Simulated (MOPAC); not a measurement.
## Run report: C₆H₆S (charge +1), geometry relaxation (part 1 of 2)

System: C₆H₆S, charge +1, multiplicity 2.
Method: MNDO, unrestricted (MOPAC 23.2.5).

The geometry was optimised with MNDO.

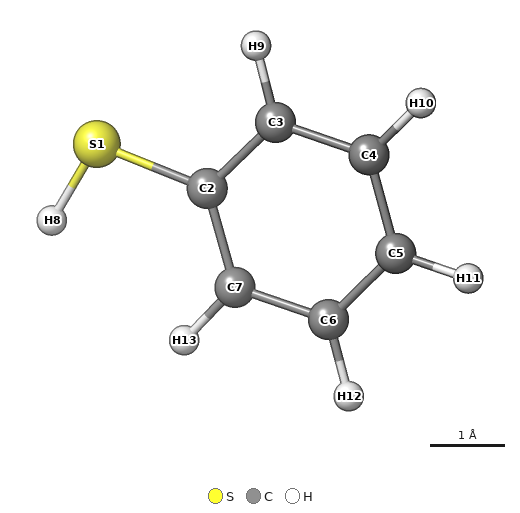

**Figure 1.** The structure as given in the input (ball-and-stick view, seen at a tilt; atoms are numbered from 1 in the order of the input).

### The input (run.mop)
```
GNORM=0.05 CYCLES=300 DISP CHARGE=1 MNDO AUX(PRECISION=6) THREADS=1


S     -0.066804 1    -2.169043 1     1.774541 1
C     -0.010288 1    -0.865015 1     0.711589 1
C      1.225140 1    -0.190559 1     0.560806 1
C      1.340311 1     0.905096 1    -0.310213 1
C      0.225754 1     1.346286 1    -1.045496 1
C     -1.005440 1     0.684192 1    -0.903491 1
C     -1.122958 1    -0.412206 1    -0.032244 1
H     -1.305068 1    -2.566422 1     1.696947 1
H      2.100551 1    -0.519323 1     1.123278 1
H      2.298848 1     1.414636 1    -0.415539 1
H      0.316551 1     2.196741 1    -1.721401 1
H     -1.874539 1     1.020202 1    -1.470182 1
H     -2.090020 1    -0.908940 1     0.060428 1
```

Launched with:
```bash
mopac run.mop
```

### The program's output
```
MOPAC v23.2.5
MNDO CALCULATION RESULTS

 *  MNDO       - The MNDO Hamiltonian to be used
 *
 *
 *
 *                 CHARGE ON SYSTEM = +1
 *
 *
 *
 *  THREADS=1  - MULTI-THREADING NOT USED
 *  CYCLES=    - DO A MAXIMUM OF 300 STEPS
 *  GNORM      - EXIT WHEN GRADIENT NORM DROPS BELOW 0.050
 *  AUX        - OUTPUT AUXILIARY INFORMATION
 *  DISP       - PRINT DISPERSION AND HYDROGEN BOND ENERGIES
GNORM=0.05 CYCLES=300 DISP CHARGE=1 MNDO AUX(PRECISION=6) THREADS=1

   ATOM   CHEMICAL          X               Y               Z
  NUMBER   SYMBOL      (ANGSTROMS)     (ANGSTROMS)     (ANGSTROMS)

     1       S         -0.06680400  *  -2.16904300  *   1.77454100  *
     2       C         -0.01028800  *  -0.86501500  *   0.71158900  *
     3       C          1.22514000  *  -0.19055900  *   0.56080600  *
     4       C          1.34031100  *   0.90509600  *  -0.31021300  *
     5       C          0.22575400  *   1.34628600  *  -1.04549600  *
     6       C         -1.00544000  *   0.68419200  *  -0.90349100  *
     7       C         -1.12295800  *  -0.41220600  *  -0.03224400  *
     8       H         -1.30506800  *  -2.56642200  *   1.69694700  *
     9       H          2.10055100  *  -0.51932300  *   1.12327800  *
    10       H          2.29884800  *   1.41463600  *  -0.41553900  *
    11       H          0.31655100  *   2.19674100  *  -1.72140100  *
    12       H         -1.87453900  *   1.02020200  *  -1.47018200  *
    13       H         -2.09002000  *  -0.90894000  *   0.06042800  *

          CARTESIAN COORDINATES

    NO.       ATOM           X           Y           Z

     1         S         -0.0668     -2.1690      1.7745
     2         C         -0.0103     -0.8650      0.7116
     3         C          1.2251     -0.1906      0.5608
     4         C          1.3403      0.9051     -0.3102
     5         C          0.2258      1.3463     -1.0455
     6         C         -1.0054      0.6842     -0.9035
     7         C         -1.1230     -0.4122     -0.0322
     8         H         -1.3051     -2.5664      1.6969
     9         H          2.1006     -0.5193      1.1233
    10         H          2.2988      1.4146     -0.4155
    11         H          0.3166      2.1967     -1.7214
    12         H         -1.8745      1.0202     -1.4702
    13         H         -2.0900     -0.9089      0.0604

           Empirical Formula: C6 H6 S  =    13 atoms

      MOLECULAR POINT GROUP   :   Cs

          UHF CALCULATION, NO. OF ALPHA ELECTRONS =   18
                           NO. OF BETA  ELECTRONS =   17

          Geometry optimization using EF

          DIAGONAL MATRIX USED AS START HESSIAN
```

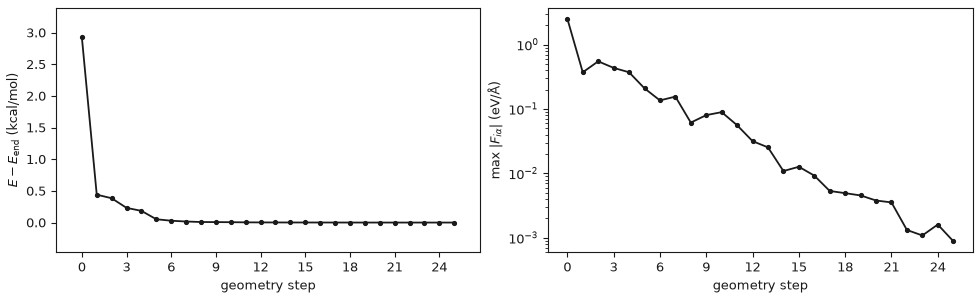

**Figure 2.** Progress of the relaxation, step by step (steps are counted from 0).

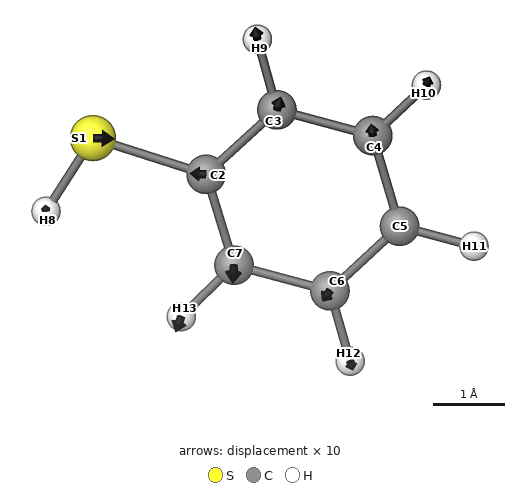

**Figure 3.** The starting structure with the displacements as black arrows, magnified 10 times (ball-and-stick view, seen at a tilt). The two geometries are laid on each other by the best rigid fit. The atom that moves furthest after the best rigid fit is S1 (0.031 Å). Largest moves by element: S 0.031 Å, C 0.028 Å, H 0.025 Å. Among the contacts that change: S1–C2 1.683 → 1.630 Å, C2–C3 1.416 → 1.451 Å, C2–C7 1.413 → 1.447 Å, C5–C6 1.405 → 1.428 Å. The energy falls by 2.93 kcal/mol in 25 geometry steps. The largest force component goes from 2.5 to 0.00089 eV/Å. (Atoms are counted from 1 in the order of the input.)

```
 CYCLE:     1 TIME:   0.023 TIME LEFT:  2.00D  GRAD.:   109.725 HEAT:  216.4225
 CYCLE:     2 TIME:   0.016 TIME LEFT:  2.00D  GRAD.:    24.537 HEAT:  213.9350
 CYCLE:     3 TIME:   0.008 TIME LEFT:  2.00D  GRAD.:    35.713 HEAT:  213.8787
 CYCLE:     4 TIME:   0.000 TIME LEFT:  2.00D  GRAD.:    25.839 HEAT:  213.7266
 CYCLE:     5 TIME:   0.008 TIME LEFT:  2.00D  GRAD.:    22.735 HEAT:  213.6790
 CYCLE:     6 TIME:   0.008 TIME LEFT:  2.00D  GRAD.:    10.252 HEAT:  213.5467
 CYCLE:     7 TIME:   0.008 TIME LEFT:  2.00D  GRAD.:     7.846 HEAT:  213.5233
 CYCLE:     8 TIME:   0.008 TIME LEFT:  2.00D  GRAD.:     6.119 HEAT:  213.5111
 CYCLE:     9 TIME:   0.000 TIME LEFT:  2.00D  GRAD.:     3.957 HEAT:  213.5031
 CYCLE:    10 TIME:   0.016 TIME LEFT:  2.00D  GRAD.:     3.734 HEAT:  213.5017
 CYCLE:    11 TIME:   0.000 TIME LEFT:  2.00D  GRAD.:     3.850 HEAT:  213.5002
 CYCLE:    12 TIME:   0.008 TIME LEFT:  2.00D  GRAD.:     2.534 HEAT:  213.4979
 CYCLE:    13 TIME:   0.000 TIME LEFT:  2.00D  GRAD.:     1.681 HEAT:  213.4967
 CYCLE:    14 TIME:   0.008 TIME LEFT:  2.00D  GRAD.:     1.322 HEAT:  213.4962
 CYCLE:    15 TIME:   0.000 TIME LEFT:  2.00D  GRAD.:     0.837 HEAT:  213.4958
 CYCLE:    16 TIME:   0.008 TIME LEFT:  2.00D  GRAD.:     0.648 HEAT:  213.4955
 CYCLE:    17 TIME:   0.000 TIME LEFT:  2.00D  GRAD.:     0.630 HEAT:  213.4953
 CYCLE:    18 TIME:   0.008 TIME LEFT:  2.00D  GRAD.:     0.348 HEAT:  213.4950
 CYCLE:    19 TIME:   0.000 TIME LEFT:  2.00D  GRAD.:     0.300 HEAT:  213.4948
 CYCLE:    20 TIME:   0.008 TIME LEFT:  2.00D  GRAD.:     0.291 HEAT:  213.4946
 CYCLE:    21 TIME:   0.008 TIME LEFT:  2.00D  GRAD.:     0.163 HEAT:  213.4946
 CYCLE:    22 TIME:   0.000 TIME LEFT:  2.00D  GRAD.:     0.162 HEAT:  213.4945
 CYCLE:    23 TIME:   0.008 TIME LEFT:  2.00D  GRAD.:     0.085 HEAT:  213.4945
 CYCLE:    24 TIME:   0.000 TIME LEFT:  2.00D  GRAD.:     0.060 HEAT:  213.4945
 CYCLE:    25 TIME:   0.008 TIME LEFT:  2.00D  GRAD.:     0.070 HEAT:  213.4945
 CYCLE:    26 TIME:   0.008 TIME LEFT:  2.00D  GRAD.:     0.042 HEAT:  213.4945

     GRADIENT =  0.04221 IS LESS THAN CUTOFF =  0.05000

 -------------------------------------------------------------------------------
 GNORM=0.05 CYCLES=300 DISP CHARGE=1 MNDO AUX(PRECISION=6) THREADS=1

     GEOMETRY OPTIMISED USING EIGENVECTOR FOLLOWING (EF).
     SCF FIELD WAS ACHIEVED

                              MNDO CALCULATION

          FINAL HEAT OF FORMATION =        213.49447 KCAL/MOL =     893.26088 KJ/MOL

          TOTAL ENERGY            =     -24723.07847 KCAL/MOL = ELECTRONIC ENERGY + CORE-CORE REPULSION
          ENERGY OF ATOMS         =      24936.57294 KCAL/MOL
                              SUM =        213.49447 KCAL/MOL
          DISPERSION ENERGY       =          0.00000 KCAL/MOL
                              SUM =        213.49447 KCAL/MOL = FINAL HEAT OF FORMATION

          TOTAL ENERGY            =      -1072.09415 EV
          ELECTRONIC ENERGY       =      -4229.27958 EV
          CORE-CORE REPULSION     =       3157.18543 EV
          COSMO AREA              =        143.48 SQUARE ANGSTROMS
          COSMO VOLUME            =        137.29 CUBIC ANGSTROMS

          GRADIENT NORM           =          0.04221          =       0.01171 PER ATOM
          IONIZATION POTENTIAL    =         14.673564 EV
          ALPHA SOMO LUMO (EV)    =        -14.674 -5.908
          BETA  SOMO LUMO (EV)    =        -14.867 -7.712
          NO. OF ALPHA ELECTRONS  =         18
          NO. OF BETA  ELECTRONS  =         17
          MOLECULAR WEIGHT        =        110.1734         POINT GROUP:  Cs

          MOLECULAR DIMENSIONS (Angstroms)

            Atom       Atom       Distance
            H    11    H     8     6.08775
            H    12    H     9     4.75636
            H    13    H     8     0.00500

          SCF CALCULATIONS        =         34

          WALL-CLOCK TIME         =      0.180 SECONDS
          COMPUTATION TIME        =      0.145 SECONDS

   ATOM   CHEMICAL          X               Y               Z
  NUMBER   SYMBOL      (ANGSTROMS)     (ANGSTROMS)     (ANGSTROMS)

     1       S         -0.05933261  *  -2.14574297  *   1.75914488  *
     2       C         -0.01774348  *  -0.88580659  *   0.72552047  *
     3       C          1.24553437  *  -0.19085146  *   0.56676264  *
     4       C          1.35643177  *   0.89921091  *  -0.30013119  *
     5       C          0.22832602  *   1.34668550  *  -1.04387484  *
     6       C         -1.02417368  *   0.67629835  *  -0.90272806  *
     7       C         -1.14925732  *  -0.41263920  *  -0.04213356  *
     8       H         -1.29865221  *  -2.56892814  *   1.70268078  *
     9       H          2.11694745  *  -0.52737694  *   1.13344210  *
    10       H          2.31321244  *   1.41457606  *  -0.41082480  *
    11       H          0.31893202  *   2.19852310  *  -1.72011186  *
    12       H         -1.88606294  *   1.02442600  *  -1.47655551  *
    13       H         -2.11392942  *  -0.91527091  *   0.05418409  *

                             CARTESIAN COORDINATES

   1    S       -0.059332606    -2.145742965     1.759144878
   2    C       -0.017743476    -0.885806589     0.725520468
   3    C        1.245534369    -0.190851464     0.566762645
   4    C        1.356431770     0.899210910    -0.300131195
   5    C        0.228326019     1.346685496    -1.043874837
   6    C       -1.024173679     0.676298345    -0.902728064
   7    C       -1.149257315    -0.412639204    -0.042133557
   8    H       -1.298652212    -2.568928136     1.702680784
   9    H        2.116947447    -0.527376940     1.133442101
  10    H        2.313212437     1.414576063    -0.410824801
  11    H        0.318932018     2.198523095    -1.720111859
  12    H       -1.886062942     1.024425995    -1.476555514
  13    H       -2.113929418    -0.915270910     0.054184088

           Empirical Formula: C6 H6 S  =    13 atoms

      MOLECULAR POINT GROUP   :   Cs

          ALPHA EIGENVALUES
 -47.36805 -38.95905 -38.35812 -31.20292 -28.51975 -26.88552 -22.54566 -22.11822
 -20.98170 -19.86637 -19.60863 -18.84216 -18.69996 -17.76445 -17.46623 -16.72354
 -14.81013 -14.67356  -5.90841  -4.48038  -4.24273  -3.49602  -2.75759  -1.54300
  -0.97829  -0.53811  -0.39505  -0.34083  -0.05154   0.44451   0.60609   0.80320
   0.97761   1.06155

           BETA EIGENVALUES
 -47.13244 -38.58634 -38.34476 -30.60260 -28.47818 -26.48014 -22.47883 -21.99829
 -20.88570 -19.80000 -19.59719 -18.45127 -17.95998 -17.69986 -17.40259 -15.51348
 -14.86661  -7.71217  -4.60383  -4.36817  -4.00127  -3.25612  -2.54174  -1.44997
  -0.87249  -0.42489  -0.24928  -0.18906  -0.05904   0.42985   0.69608   0.87146
   0.94065   1.12073

              NET ATOMIC CHARGES AND DIPOLE CONTRIBUTIONS

  ATOM NO.   TYPE          CHARGE      No. of ELECS.   s-Pop       p-Pop
    1          S           0.609504        5.3905     1.82514     3.56536
    2          C          -0.202142        4.2021     1.25537     2.94677
    3          C           0.025345        3.9747     1.22332     2.75133
    4          C          -0.037306        4.0373     1.21973     2.81758
    5          C           0.067639        3.9324     1.23332     2.69904
    6          C          -0.018934        4.0189     1.21989     2.79904
    7          C          -0.014794        4.0148     1.22110     2.79369
    8          H           0.017168        0.9828     0.98283
    9          H           0.110581        0.8894     0.88942
   10          H           0.115945        0.8841     0.88406
   11          H           0.113330        0.8867     0.88667
   12          H           0.114541        0.8855     0.88546
   13          H           0.099122        0.9009     0.90088
 DIPOLE           X         Y         Z       TOTAL
 POINT-CHG.     0.209    -1.359     1.200     1.825
 HYBRID        -1.270     0.607    -0.924     1.684
 SUM           -1.061    -0.752     0.276     1.329

          ATOMIC ORBITAL ELECTRON POPULATIONS

     Atom    s        px        py        pz
    1  S   1.82514   1.14223   1.14210   1.28103
    2  C   1.25537   0.99126   0.98137   0.97414
    3  C   1.22332   0.90107   0.91546   0.93481
    4  C   1.21973   0.96612   0.92851   0.92295
    5  C   1.23332   0.89673   0.91609   0.88622
    6  C   1.21989   0.95481   0.91226   0.93197
    7  C   1.22110   0.91749   0.94899   0.92721
    8  H   0.98283
    9  H   0.88942
   10  H   0.88406
   11  H   0.88667
   12  H   0.88546
   13  H   0.90088

                    (SZ)    =    0.500000
                    (S**2)  =    1.012322

          ATOMIC ORBITAL SPIN POPULATIONS

    Atom   Total    s     px     py     pz
         Atomic
    1  S  0.4857  0.013  0.041  0.180  0.253
    2  C  0.0236 -0.004 -0.012  0.013  0.026
    3  C  0.3854  0.020  0.034  0.139  0.192
    4  C -0.3957 -0.023 -0.046 -0.138 -0.189
    5  C  0.5583  0.030  0.062  0.196  0.271
    6  C -0.3568 -0.021 -0.044 -0.125 -0.167
    7  C  0.3487  0.018  0.032  0.126  0.172
    8  H -0.0204 -0.020
    9  H -0.0198 -0.020
   10  H  0.0193  0.019
   11  H -0.0276 -0.028
   12  H  0.0174  0.017
   13  H -0.0182 -0.018

 *                    *
 * JOB ENDED NORMALLY *
 *                    *

 TOTAL JOB TIME:             0.18 SECONDS

 == MOPAC DONE ==
```

### Trajectory as extended XYZ (Å, eV, eV/Å), 26 frames, from step=0 to step=25
```
13
Properties=species:S:1:pos:R:3:forces:R:3 step=0 energy=9.38497
S    -0.0668   -2.1690    1.7745    0.2906   1.4696  -1.1206
C    -0.0103   -0.8650    0.7116   -0.2256  -2.5299   2.0231
C     1.2251   -0.1906    0.5608    1.3624   0.7579  -0.1764
C     1.3403    0.9051   -0.3102    0.7226  -0.3499   0.5278
C     0.2258    1.3463   -1.0455    0.2127   0.6719  -0.4863
C    -1.0054    0.6842   -0.9035   -0.9686  -0.7104   0.2712
C    -1.1230   -0.4122   -0.0322   -1.2231   0.6684  -0.9604
H    -1.3051   -2.5664    1.6969   -0.2022  -0.0818   0.0005
H     2.1006   -0.5193    1.1233    0.0921  -0.0181   0.0454
H     2.2988    1.4146   -0.4155    0.0816   0.0308   0.0013
H     0.3166    2.1967   -1.7214    0.0107   0.0971  -0.0786
H    -1.8745    1.0202   -1.4702   -0.0777   0.0172  -0.0401
H    -2.0900   -0.9089    0.0604   -0.0755  -0.0227  -0.0068
13
Properties=species:S:1:pos:R:3:forces:R:3 step=1 energy=9.27710
S    -0.0651   -2.1552    1.7627    0.0585   0.0127   0.0231
C    -0.0125   -0.8924    0.7369   -0.1527   0.2039  -0.2831
C     1.2366   -0.1842    0.5591    0.0707  -0.2695   0.2803
C     1.3464    0.8999   -0.3036    0.2070   0.1576  -0.0808
C     0.2275    1.3521   -1.0507    0.0373  -0.0828   0.1034
C    -1.0139    0.6761   -0.8990   -0.2238   0.1456  -0.2181
C    -1.1337   -0.4058   -0.0425   -0.0519  -0.3714   0.3447
H    -1.3070   -2.5674    1.6974   -0.0193  -0.0103   0.0009
H     2.1013   -0.5200    1.1238    0.2923  -0.0472   0.1327
H     2.2996    1.4144   -0.4156    0.1724   0.0643   0.0044
H     0.3166    2.1974   -1.7222    0.0258   0.2517  -0.2061
H    -1.8753    1.0203   -1.4702   -0.1492   0.0345  -0.0764
H    -2.0908   -0.9092    0.0608   -0.2671  -0.0892  -0.0250
13
Properties=species:S:1:pos:R:3:forces:R:3 step=2 energy=9.27466
S    -0.0637   -2.1501    1.7578   -0.0492  -0.3154   0.2315
C    -0.0157   -0.8950    0.7328    0.1639   0.3889  -0.1710
C     1.2411   -0.1897    0.5694   -0.1190   0.2835  -0.3495
C     1.3518    0.9024   -0.3062   -0.0796  -0.3378   0.3110
C     0.2287    1.3522   -1.0483   -0.1207   0.0968  -0.1944
C    -1.0202    0.6786   -0.9067    0.2298  -0.4182   0.5100
C    -1.1378   -0.4130   -0.0305   -0.0495   0.5061  -0.5492
H    -1.3079   -2.5677    1.6976    0.0754   0.0166   0.0103
H     2.1065   -0.5218    1.1293    0.3247  -0.0884   0.1980
H     2.3027    1.4159   -0.4160    0.2310   0.0882  -0.0058
H     0.3171    2.2047   -1.7318   -0.0011  -0.1417   0.1310
H    -1.8780    1.0217   -1.4733   -0.2703   0.0619  -0.1573
H    -2.0956   -0.9114    0.0602   -0.3356  -0.1404   0.0354
13
Properties=species:S:1:pos:R:3:forces:R:3 step=3 energy=9.26806
S    -0.0626   -2.1522    1.7618   -0.0831   0.1835  -0.2076
C    -0.0166   -0.8880    0.7225    0.2201  -0.2666   0.3989
C     1.2429   -0.1900    0.5664    0.2041  -0.0400   0.0983
C     1.3551    0.8993   -0.2995   -0.1690   0.2082  -0.2609
C     0.2281    1.3536   -1.0524    0.0301  -0.1126   0.1403
C    -1.0227    0.6742   -0.8965    0.0643   0.4351  -0.4125
C    -1.1408   -0.4108   -0.0367   -0.3352  -0.0944  -0.0804
H    -1.3076   -2.5676    1.6983    0.0995   0.0178   0.0173
H     2.1144   -0.5247    1.1400   -0.0788   0.0399  -0.0730
H     2.3078    1.4189   -0.4169    0.0518  -0.0195   0.0431
H     0.3174    2.2086   -1.7357   -0.0215  -0.2486   0.1978
H    -1.8833    1.0241   -1.4807    0.0971  -0.0940   0.1449
H    -2.1032   -0.9157    0.0611   -0.0795  -0.0089  -0.0061
13
Properties=species:S:1:pos:R:3:forces:R:3 step=4 energy=9.26600
S    -0.0629   -2.1554    1.7629    0.0336   0.2347  -0.1362
C    -0.0119   -0.8857    0.7340   -0.3717  -0.0843  -0.2111
C     1.2437   -0.1897    0.5648    0.2945   0.0437   0.1259
C     1.3514    0.9006   -0.3081    0.3232  -0.0782   0.2559
C     0.2269    1.3501   -1.0458    0.0771   0.1138  -0.1272
C    -1.0197    0.6808   -0.9041   -0.2666  -0.1935   0.0384
C    -1.1445   -0.4091   -0.0465    0.1080  -0.2326   0.3592
H    -1.3053   -2.5671    1.7007   -0.0107  -0.0080  -0.0018
H     2.1160   -0.5251    1.1414   -0.1212   0.1022  -0.1513
H     2.3102    1.4195   -0.4152   -0.0892  -0.0738   0.0017
H     0.3169    2.2004   -1.7220    0.0066   0.0550  -0.0363
H    -1.8841    1.0223   -1.4756   -0.0426   0.0399  -0.0401
H    -2.1068   -0.9182    0.0632    0.0591   0.0811  -0.0770
13
Properties=species:S:1:pos:R:3:forces:R:3 step=5 energy=9.26026
S    -0.0631   -2.1519    1.7604    0.0288   0.0926  -0.0503
C    -0.0149   -0.8872    0.7301   -0.0053   0.0217  -0.0660
C     1.2470   -0.1889    0.5665   -0.0878  -0.0195   0.0080
C     1.3539    0.8993   -0.3039    0.0789   0.0335   0.0409
C     0.2275    1.3512   -1.0484   -0.0133  -0.2093   0.1508
C    -1.0220    0.6788   -0.9041   -0.0010  -0.1586   0.1140
C    -1.1445   -0.4121   -0.0405    0.0295   0.0734  -0.0143
H    -1.3051   -2.5671    1.7009    0.0026  -0.0024   0.0001
H     2.1144   -0.5235    1.1379    0.0607   0.0071  -0.0009
H     2.3094    1.4182   -0.4151   -0.0028  -0.0264   0.0071
H     0.3169    2.1996   -1.7209    0.0237   0.1518  -0.1197
H    -1.8844    1.0225   -1.4759   -0.0690   0.0229  -0.0374
H    -2.1065   -0.9170    0.0617   -0.0450   0.0132  -0.0323
13
Properties=species:S:1:pos:R:3:forces:R:3 step=6 energy=9.25925
S    -0.0629   -2.1490    1.7583   -0.0044  -0.0123   0.0195
C    -0.0159   -0.8873    0.7282    0.0841   0.0678  -0.0402
C     1.2467   -0.1893    0.5669   -0.0634   0.0046  -0.0127
C     1.3556    0.9000   -0.3032   -0.0153  -0.0568   0.0689
C     0.2275    1.3473   -1.0450    0.0193   0.1360  -0.1223
C    -1.0229    0.6759   -0.9021   -0.0465   0.0243  -0.0357
C    -1.1442   -0.4115   -0.0401   -0.0955  -0.0470   0.0102
H    -1.3051   -2.5670    1.7009    0.0320   0.0096  -0.0012
H     2.1149   -0.5231    1.1373    0.0559  -0.0061   0.0113
H     2.3092    1.4175   -0.4151    0.0685   0.0165   0.0003
H     0.3172    2.2025   -1.7241   -0.0133  -0.1321   0.1040
H    -1.8854    1.0230   -1.4768    0.0102  -0.0160   0.0199
H    -2.1070   -0.9165    0.0606   -0.0317   0.0115  -0.0220
```

Hardware used: one thread of AMD EPYC 7R43 (Zen 3). The host was shared with other jobs.
